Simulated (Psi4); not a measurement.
# C3H5N (isocyanoethane) at HF/3-21G

Aim: the vertical ionisation energy of C3H5N (isocyanoethane) at HF/3-21G, from 2 runs. 

The results are computed with Psi4 1.11.

### Step 1. The system as given

C3H5N: 9 atoms, total charge 0, spin state singlet. As SMILES, `[C-]#[N+]CC`. The coordinates come from a PBE0-D4/def2-TZVP relaxation.

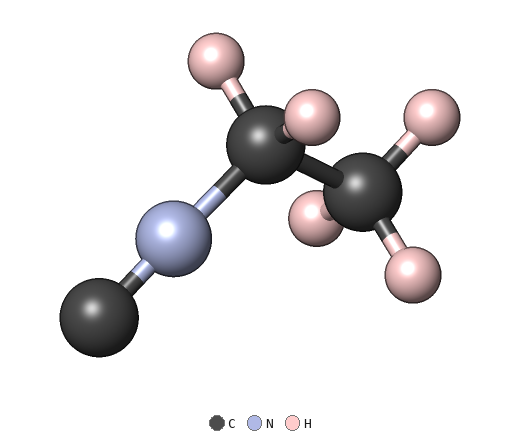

The structure, seen from a chosen angle (carbon dark grey, nitrogen light blue, hydrogen pink).

### Step 2. Energy and forces at HF/3-21G

Input file c3h5n.xyz:

```xyz
9
C3H5N
C      1.232650     0.046730    -2.266050
N      0.858980     0.253530    -1.182610
C      0.382160     0.480090     0.131970
C     -0.724640    -0.489270     0.504440
H      1.227830     0.386240     0.818170
H      0.029280     1.513070     0.189220
H     -0.368360    -1.519080     0.457970
H     -1.572560    -0.386940    -0.173920
H     -1.065320    -0.284360     1.520790
```

Input file job.py:

```python
import psi4

psi4.set_memory(1600000000)
psi4.set_num_threads(1)
psi4.set_output_file('c3h5n.out', False)

with open('c3h5n.xyz') as f:
    atoms = ''.join(f.readlines()[2:])
geom = psi4.geometry('0 1\n' + atoms + 'symmetry c1\nno_reorient\nno_com')

psi4.set_options({
    'basis': '3-21G',
    'puream': True,
    'e_convergence': 1e-09,
    'd_convergence': 1e-08,
    'scf_type': 'pk',
})

e, wfn = psi4.gradient("hf", molecule=geom, return_wfn=True)
psi4.oeprop(wfn, "LOWDIN_CHARGES", "MULLIKEN_CHARGES", "DIPOLE")
print('gradient / Eh bohr^-1')
print(e.np.round(6))
print(f'energy = {wfn.energy():.10f} Eh')
for k, v in sorted(psi4.core.scalar_variables().items()):
    print(f'{k:45s} {v:18.10f}')
```

Launch:

```console
$ python job.py
```

c3h5n.out:

```text
[...]
  Running in c1 symmetry.
[...]
  Nuclear repulsion =  105.715644660212376
[...]
  Multiplicity = 1
[...]
  Nalpha       = 15
  Nbeta        = 15
[...]
    Number of basis functions: 46
[...]
   @RHF iter   1:  -169.93790994588369   -9.39625e-01   5.25048e-03 ADIIS/DIIS
[...]
   @RHF iter  12:  -169.98041820592604   -8.24230e-13   3.58129e-09 DIIS
[...]
    Orbital Energies [Eh]
    ---------------------
    Doubly Occupied:
       1A    -15.516350     2A    -11.245896     3A    -11.211111
       4A    -11.180952     5A     -1.273671     6A     -1.074646
       7A     -0.917491     8A     -0.732018     9A     -0.667583
      10A     -0.604734    11A     -0.553588    12A     -0.543219
      13A     -0.459473    14A     -0.456506    15A     -0.454096
[...]
  @RHF Final Energy:  -169.98041820592604
   => Energetics <=
    Nuclear Repulsion Energy =            105.7156446602123765
    One-Electron Energy =                -437.6094581711462297
    Two-Electron Energy =                 161.9133953050078105
    Total Energy =                       -169.9804182059260427
[...]
  -Total Gradient:
     Atom            X                  Y                   Z
    ------   -----------------  -----------------  -----------------
       1        0.003179541025    -0.002058639050    -0.009776759298
       2       -0.006970856215     0.005927391625     0.023951068377
       3       -0.008105092625    -0.017038841337    -0.015093023169
       4        0.011703032445     0.010160989078    -0.004088074690
       5        0.006352131904     0.000080052341     0.003677689942
       6       -0.001250227998     0.007230012857    -0.000311275866
       7        0.001398313594    -0.005730048107    -0.000036201778
       8       -0.004871072753     0.000163095656    -0.003325794880
       9       -0.001435769379     0.001265986938     0.005002371363
[...]
 Multipole Moments:
 ------------------------------------------------------------------------------------
     Multipole            Electronic (a.u.)      Nuclear  (a.u.)        Total (a.u.)
 ------------------------------------------------------------------------------------
 L = 1.  Multiply by 2.5417464519 to convert [e a0] to [Debye]
 Dipole X            :        -18.6606869           18.1503470           -0.5103399
 Dipole Y            :         -3.0576566            3.2294286            0.1717719
 Dipole Z            :         30.0872223          -28.8067583            1.2804640
 Magnitude           :                                                    1.3890790
[...]
  Mulliken Charges: (a.u.)
   Center  Symbol    Alpha    Beta     Spin     Total
       1     C     2.84556  2.84556  0.00000  0.30887
       2     N     3.87557  3.87557  0.00000 -0.75114
       3     C     3.07127  3.07127  0.00000 -0.14254
       4     C     3.29185  3.29185  0.00000 -0.58371
       5     H     0.37302  0.37302  0.00000  0.25397
       6     H     0.37302  0.37302  0.00000  0.25396
       7     H     0.38706  0.38706  0.00000  0.22587
       8     H     0.38707  0.38707  0.00000  0.22587
       9     H     0.39558  0.39558  0.00000  0.20884
   Total alpha = 15.00000, Total beta = 15.00000, Total charge =  0.00000
[...]
```

On the terminal:

```text
gradient / Eh bohr^-1
[[ 3.1800e-03 -2.0590e-03 -9.7770e-03]
 [-6.9710e-03  5.9270e-03  2.3951e-02]
 [-8.1050e-03 -1.7039e-02 -1.5093e-02]
 [ 1.1703e-02  1.0161e-02 -4.0880e-03]
 [ 6.3520e-03  8.0000e-05  3.6780e-03]
 [-1.2500e-03  7.2300e-03 -3.1100e-04]
 [ 1.3980e-03 -5.7300e-03 -3.6000e-05]
 [-4.8710e-03  1.6300e-04 -3.3260e-03]
 [-1.4360e-03  1.2660e-03  5.0020e-03]]
energy = -169.9804182059 Eh
CURRENT ENERGY                                   -169.9804182059
CURRENT REFERENCE ENERGY                         -169.9804182059
DD SOLVATION ENERGY                                 0.0000000000
HF KINETIC ENERGY                                 169.5465941948
HF POTENTIAL ENERGY                              -339.5270124008
HF TOTAL ENERGY                                  -169.9804182059
HF VIRIAL RATIO                                     2.0025587303
NUCLEAR REPULSION ENERGY                          105.7156446602
ONE-ELECTRON ENERGY                              -437.6094581711
PCM POLARIZATION ENERGY                             0.0000000000
PE ENERGY                                           0.0000000000
SCF ITERATION ENERGY                             -169.9804182059
SCF ITERATIONS                                     12.0000000000
SCF TOTAL ENERGY                                 -169.9804182059
TWO-ELECTRON ENERGY                               161.9133953050
```

Wall time 2 s (1 thread of Intel Xeon Platinum 8375C at 2.90GHz (Ice Lake), shared host); peak memory 0.19 GiB.

### Step 3. The doublet cation at the same level

Input file job.in:

```
memory 1600 mb

molecule geom {
  1 2
  C      2.32937091     0.08830690    -4.28221388
  N      1.62323695     0.47910226    -2.23480901
  C      0.72217774     0.90723862     0.24938716
  C     -1.36937114    -0.92458630     0.95325345
  H      2.32026243     0.72988782     1.54611722
  H      0.05533118     2.85928791     0.35757398
  H     -0.69609952    -2.87064516     0.86543787
  H     -2.97170771    -0.73121063    -0.32866117
  H     -2.01316304    -0.53736252     2.87387659
  units au
  symmetry c1
}

set {
  reference uhf
  puream true
  e_convergence 1e-09
  d_convergence 1e-08
  scf_type pk
  maxiter 100
}

e, wfn = gradient("hf/3-21G", return_wfn=True)
print_variables()
```

Launch:

```console
$ psi4 job.in job.out -n 1
```

job.out:

```text
[...]
  Running in c1 symmetry.
[...]
  Nuclear repulsion =  105.715644705190613
[...]
  Multiplicity = 2
[...]
  Nalpha       = 15
  Nbeta        = 14
[...]
    Number of basis functions: 46
[...]
   @UHF iter   1:  -169.52135858563540   -5.23074e-01   7.45810e-03 DIIS/ADIIS
[...]
   @UHF iter  18:  -169.62458029413352   -6.42331e-12   7.97199e-09 DIIS
[...]
   @S^2 Observed:                1.213586492E+00
[...]
    Orbital Energies [Eh]
    ---------------------
    Alpha Occupied:
       1A    -15.871317     2A    -11.638457     3A    -11.460819
       4A    -11.355822     5A     -1.583476     6A     -1.323643
       7A     -1.128881     8A     -0.991978     9A     -0.931387
      10A     -0.887330    11A     -0.846945    12A     -0.790949
      13A     -0.739094    14A     -0.722958    15A     -0.697002
    Alpha Virtual:
      16A     -0.112495    17A     -0.110724    18A      0.093453
      19A      0.136993    20A      0.137955    21A      0.168396
      22A      0.190392    23A      0.193264    24A      0.233456
      25A      0.273032    26A      0.599618    27A      0.600172
[...]
  @UHF Final Energy:  -169.62458029413352
   => Energetics <=
    Nuclear Repulsion Energy =            105.7156447051906127
    One-Electron Energy =                -429.6092992221418854
    Two-Electron Energy =                 154.2690742228177783
    Total Energy =                       -169.6245802941335228
  UHF NO Occupations:
  HONO-2 :   13  A 1.8791616
  HONO-1 :   14  A 1.8784495
[...]
 Multipole Moments:
 ------------------------------------------------------------------------------------
     Multipole            Electronic (a.u.)      Nuclear  (a.u.)        Total (a.u.)
 ------------------------------------------------------------------------------------
 L = 1.  Multiply by 2.5417464519 to convert [e a0] to [Debye]
 Dipole X            :          4.0268949           -3.4250241            0.6018707
 Dipole Y            :          0.7864307           -0.5891335            0.1972972
 Dipole Z            :         -6.2663533            5.4722932           -0.7940601
 Magnitude           :                                                    1.0157293
[...]
  -Total Gradient:
     Atom            X                  Y                   Z
    ------   -----------------  -----------------  -----------------
       1        0.006802261694    -0.003940362853    -0.020061266333
       2       -0.019604486847     0.009657561577     0.054721783356
       3        0.003963543828    -0.024255757702    -0.051025599991
       4        0.014811393568     0.017743175246     0.003572839054
       5        0.002401968534     0.000753936411     0.008319821113
       6       -0.003211233680     0.006033108346     0.005375386127
       7        0.002305061859    -0.005397072138    -0.002295369210
       8       -0.003416149478    -0.000019184921    -0.005297298539
       9       -0.004052359478    -0.000575403966     0.006689704423
[...]
```

It took 2.2 s on 1 thread of Intel Xeon Platinum 8375C at 2.90GHz (Ice Lake), shared host; peak memory 0.19 GiB.

### Step 4. Results

At HF/3-21G:

```
                                          quantity          value
                       singlet C3H5N: total energy  -169.98042 Eh
                      singlet C3H5N: dipole moment         3.53 D
                        singlet C3H5N: HOMO energy      -12.36 eV
                        singlet C3H5N: LUMO energy        5.80 eV
                      singlet C3H5N: HOMO–LUMO gap       18.16 eV
           singlet C3H5N: largest force on an atom     1.318 eV/Å
                      doublet cation: total energy  -169.62458 Eh
doublet cation: HOMO energy (highest over α and β)      -18.89 eV
 doublet cation: LUMO energy (lowest over α and β)       -6.95 eV
                              doublet cation: ⟨S²⟩          1.214
          doublet cation: largest force on an atom     3.030 eV/Å
vertical ionisation energy (to the doublet cation)       9.683 eV
```

Removing an electron at fixed nuclei costs 9.68 eV (223 kcal/mol). The largest force (singlet C3H5N) is 1.32 eV/Å: the shape isn't a stationary point for this species at this level. −ε(HOMO) before ionisation, 12.36 eV, is 2.67 eV above this ionisation energy. Mulliken charges (singlet C3H5N) run from -0.75 on N2 to +0.31 on C1. ⟨S²⟩ (doublet cation) is 1.21 where a pure doublet has 0.75: the reference is spin-contaminated.
